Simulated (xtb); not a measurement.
# GFN1-xTB run of C4H9Br (2-bromo-2-methylpropane)

Aim: a structure relaxation of C4H9Br (2-bromo-2-methylpropane). 

The calculation is run with xtb 6.7.1 later snapshot.

## (1) The structure to begin with

C4H9Br has 14 atoms, charge 0, and is taken as a singlet. As SMILES, `CC(C)(C)Br`. All atoms were displaced at random from a relaxed shape. The run starts from this shape.

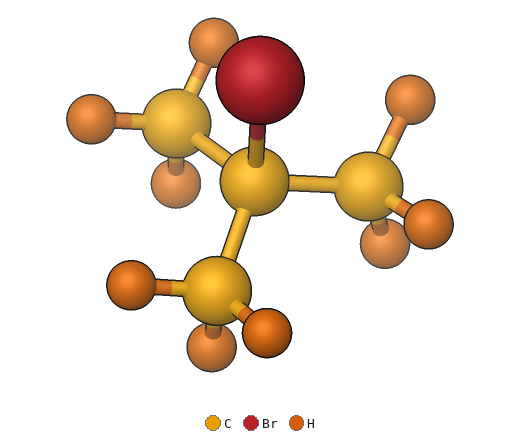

Viewed from a chosen angle; carbon amber, bromine red, hydrogen orange.

## (2) A structure relaxation at GFN1-xTB

.CHRG

```
0
```

.UHF

```
0
```

input.inp

```
$opt
   engine=inertial
$end
```

mol.xyz

```xyz
14

C     -1.30481     0.50531     0.20082
C      0.08064     0.23647    -0.16673
C      0.89021     0.10756     0.99273
C      0.27835    -0.86532    -1.18552
Br     0.75099     1.96461    -1.05267
H     -1.50283     1.31199     0.87464
H     -1.89868     0.60080    -0.68324
H     -1.70240    -0.42276     0.66764
H      0.81432     0.88639     1.73761
H      2.07417    -0.10642     0.81867
H      0.63276    -0.75663     1.67069
H     -0.10820    -1.84684    -0.63774
H      1.31231    -0.77082    -1.39942
H     -0.33369    -0.71624    -2.06064
```

Command:

```console
xtb -I input.inp -o tight --gfn 1 -- mol.xyz > mol.out
```

The program printed:

```text
* xtb version 6.7.1
[...]
          :  # basis functions                  44          :
[...]
          :  # electrons                        32          :
[...]
          :  Hamiltonian                  GFN1-xTB          :
[...]
          :  net charge                          0          :
          :  unpaired electrons                  0          :
[...]
   *** convergence criteria satisfied after 9 iterations ***
[...]
   *** GEOMETRY OPTIMIZATION CONVERGED AFTER 70 CYCLES ***
[...]
   *** convergence criteria satisfied after 3 iterations ***
[...]
         ::                     SUMMARY                     ::
         :::::::::::::::::::::::::::::::::::::::::::::::::::::
         :: total energy             -17.209512741914 Eh    ::
         :: gradient norm              0.000770885187 Eh/a0 ::
         :: HOMO-LUMO gap              5.053597432509 eV    ::
         ::.................................................::
         :: SCC energy               -17.398315848318 Eh    ::
         :: -> electrostatic           0.003570914694 Eh    ::
         :: repulsion energy           0.194303559796 Eh    ::
         :: dispersion energy         -0.005500453393 Eh    ::
         :: halogen bond corr.         0.000000000000 Eh    ::
         :: add. restraining           0.000000000000 Eh    ::
         :: total charge              -0.000000000000 e     ::
         :::::::::::::::::::::::::::::::::::::::::::::::::::::
[...]
        16        2.0000           -0.4193877             -11.4121 (HOMO)
        17                         -0.2336715              -6.3585 (LUMO)
[...]
     #   Z sym  total        # sym  WBO       # sym  WBO       # sym  WBO
 ---------------------------------------------------------------------------
     1   6      3.996 --     2      1.017     6      0.986     7      0.986
                             8      0.979
     2   6      3.957 --     4      1.017     3      1.017     1      1.017
                             5      0.911
     3   6      3.996 --     2      1.017     9      0.986    10      0.986
                            11      0.979
     4   6      3.996 --     2      1.017    13      0.986    14      0.986
                            12      0.979
     5  35      1.006 --     2      0.911
     6   1      1.010 --     1      0.986
     7   1      1.010 --     1      0.986
     8   1      1.004 --     1      0.979
     9   1      1.011 --     3      0.986
[...]
          | TOTAL ENERGY              -17.209512741914 Eh   |
          | GRADIENT NORM               0.000770885187 Eh/α |
          | HOMO-LUMO GAP               5.053597432509 eV   |
           -------------------------------------------------
[...]
```

Standard error:

```text
normal termination of xtb
```

It also wrote xtbopt.xyz:

```text
14
 energy: -17.209512741914 gnorm: 0.000770885187 xtb: 6.7.1
C           -1.36346211725227        0.47038279626430        0.19716982520036
C            0.10504429203543        0.29317119748774       -0.16630420121370
C            0.95019033450729        0.07953660667105        1.08251045811929
C            0.28478502525759       -0.85519779414089       -1.15034900557653
Br           0.73053225872489        1.95169248473589       -1.04889802854341
H           -1.49282695840258        1.31925282009268        0.86774459125276
H           -1.95939319222352        0.64100652089580       -0.69872241267857
H           -1.73220063505406       -0.42778440045712        0.69636004154192
H            0.87128213624984        0.94029263293135        1.74556351150455
H            1.99668883388743       -0.05793292407874        0.81358298052972
H            0.60656947413392       -0.80714819421800        1.61862252883893
H           -0.01678127302983       -1.79669635854782       -0.68710082644037
H            1.32782179024397       -0.93326457431862       -1.45549333120195
H           -0.32510996907808       -0.68921081331762       -2.03784613133300
```

Run time: 0.64 s. Hardware: 1 thread of Arm Neoverse V1, shared host.

Step by step:

| step | energy from the first frame kept (eV) |
| --- | --- |
| 0 | 0.0000 |
| 3 | -0.3782 |
| 6 | -0.7176 |
| 9 | -0.7499 |
| 12 | -0.7791 |
| 15 | -0.8229 |
| 18 | -0.8658 |
| 21 | -0.8878 |
| 24 | -0.9145 |
| 27 | -0.9432 |
| 30 | -0.9483 |
| 33 | -0.9505 |
| 36 | -0.9536 |
| 39 | -0.9562 |
| 42 | -0.9582 |
| 45 | -0.9608 |
| 48 | -0.9628 |
| 51 | -0.9639 |
| 54 | -0.9654 |
| 57 | -0.9655 |
| 60 | -0.9656 |
| 63 | -0.9656 |
| 66 | -0.9656 |
| 69 | -0.9657 |
| 70 | -0.9657 |

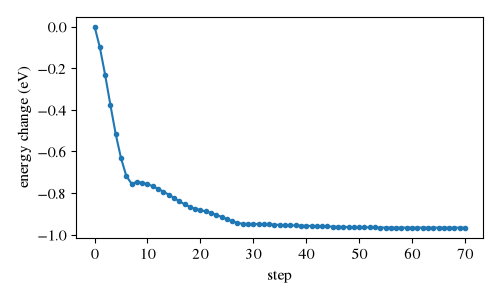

Energy along the run.

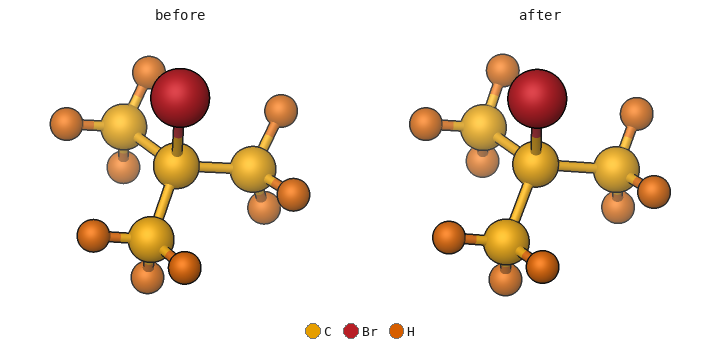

Before and after, at one scale.

After the run. Bond lengths: C1–C2 1.523 Å, C2–C3 1.523 Å, C2–C4 1.523 Å, C2–Br5 1.980 Å, C1–H6 1.089 Å, C1–H7 1.089 Å, C1–H8 1.092 Å, C3–H9 1.089 Å, C3–H10 1.089 Å, C3–H11 1.092 Å, C4–H12 1.092 Å, C4–H13 1.090 Å, C4–H14 1.090 Å. Some angles: C1–C2–C3 110.8°, C1–C2–C4 110.8°, C1–C2–Br5 108.3°, C3–C2–C4 111.0°, C3–C2–Br5 107.9°, C4–C2–Br5 107.8°, C2–C1–H6 110.6°, C2–C1–H7 110.4°, C2–C1–H8 109.8°, C2–C3–H9 110.4°.

## (3) What came out

Level: GFN1-xTB.

| quantity | value |
| --- | --- |
| total energy at the end | -17.20951 Eh |
| dipole moment | 2.11 D |
| HOMO energy | -11.41 eV |
| LUMO energy | -6.36 eV |
| HOMO–LUMO gap | 5.05 eV |
| dispersion energy | -14.44 kJ/mol |

**Reading.** At the final geometry: Bond lengths: C1–C2 1.523 Å, C2–C3 1.523 Å, C2–C4 1.523 Å, C2–Br5 1.980 Å, C1–H6 1.089 Å, C1–H7 1.089 Å, C1–H8 1.092 Å, C3–H9 1.089 Å, C3–H10 1.089 Å, C3–H11 1.092 Å, C4–H12 1.092 Å, C4–H13 1.090 Å, C4–H14 1.090 Å. Some angles: C1–C2–C3 110.8°, C1–C2–C4 110.8°, C1–C2–Br5 108.3°, C3–C2–C4 111.0°, C3–C2–Br5 107.9°, C4–C2–Br5 107.8°, C2–C1–H6 110.6°, C2–C1–H7 110.4°, C2–C1–H8 109.8°, C2–C3–H9 110.4°. The optimisation took 70 steps and changed the energy by -0.966 eV. Mulliken charges run from -0.10 on Br5 to +0.10 on C2.
